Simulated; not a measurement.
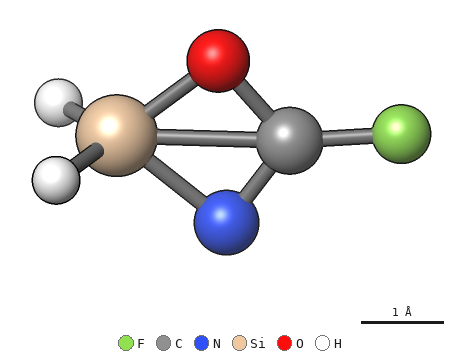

CH₂FNOSi (coarse preliminary run), before the relaxation. Style: ball-and-stick. Shown from a free direction.

The start comes from a force field.

All numbers below come from an electronic-structure code, RKS PBE-D4/def2-SVP.

Input
```yaml
crystal:
  periodic: [false, false, false]
  atoms:
    - {symbol: F, position_ang: [0.412600, -2.017700, 1.473500]}
    - {symbol: C, position_ang: [0.148200, -0.941300, 0.664700]}
    - {symbol: N, position_ang: [-0.577200, -0.892100, -0.437900]}
    - {symbol: Si, position_ang: [-0.068200, 0.774800, -0.564100]}
    - {symbol: O, position_ang: [0.630400, 0.323900, 0.802200]}
    - {symbol: H, position_ang: [-1.303500, 1.659200, -0.312300]}
    - {symbol: H, position_ang: [0.818800, 1.025100, -1.671600]}
basis:
  gaussian: {orbitals: def2-SVP}
hamiltonian: {xc: pbe, dispersion: d4}
relax: {f_tol: 0.03, max_steps: 200}
```

### Where does the relaxation end?

O5 moves most after the best rigid fit: 0.15 Å. Largest moves by element: O 0.15 Å, N 0.13 Å, Si 0.12 Å, F 0.11 Å, H 0.10 Å, C 0.05 Å. Among the contacts that change: Si4–O5 1.599 → 1.792 Å, C2–Si4 2.122 → 2.056 Å, F1–C2 1.372 → 1.317 Å, Si4–H7 1.441 → 1.493 Å. Bond angles that change, for instance: N3–C2–O5 104.1° → 118.3°, F1–C2–O5 127.0° → 115.0°, C2–O5–Si4 91.2° → 80.1°. Over 4 accepted moves (5 points after the start) the energy falls by 1.195 eV. The largest force component goes from 7 to 0.026 eV/Å. The line search rejected the trial step at point 3 of the run, counted from 0.

The structure at the end:

```xyz
7

F     0.4044   -1.9068    1.4644
C     0.1385   -0.9356    0.6148
N    -0.5869   -1.0200   -0.4521
Si   -0.1596    0.7042   -0.5897
O     0.7002    0.2663    0.9208
H    -1.2291    1.7155   -0.3380
H     0.7937    1.1084   -1.6656
```

After the run, drawn alike:

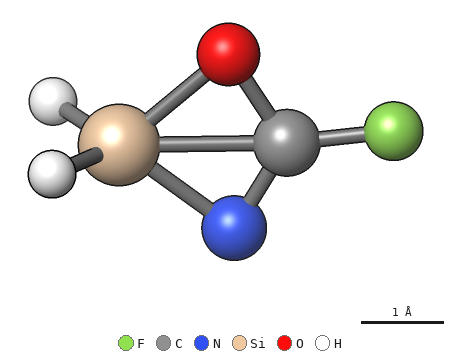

Run time: a run of the calculation behind this (7 atoms in its input) took 9 s of wall time on 2 threads of Arm Neoverse V2. Command: `dft run in.yaml --threads 2 --pin off --events-out ev --progress --plain --max-ram 4352MiB`. The host was shared with other jobs. The program was a development build.
